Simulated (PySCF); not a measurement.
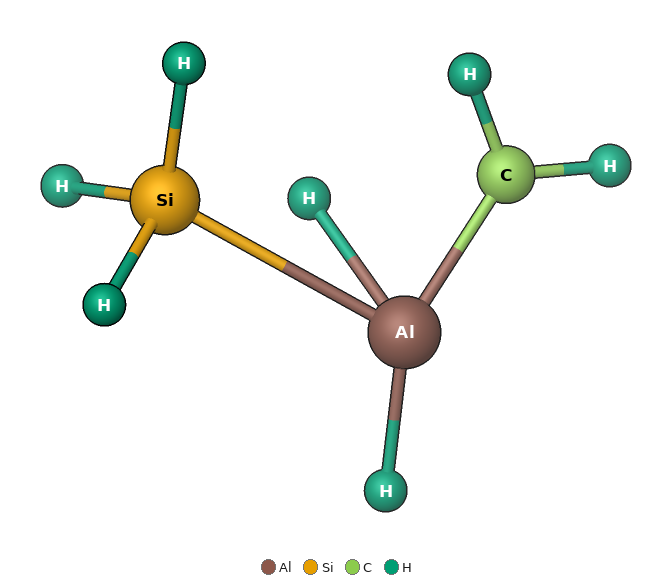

The computed structure is the end point of a PBE0-D4/def2-TZVP saddle-point search. Method: RHF-CCSD(T), frozen core/def2-TZVPP, density fitting (PySCF 2.14.0).

> What is the T1 diagnostic?

0.017.

Time and hardware: a run of the CCSD(T)/def2-TZVPP calculation behind this (10 atoms in its input) took 2.2 min of wall time on 4 threads of Intel Xeon 6975P-C. The host was shared with other jobs.
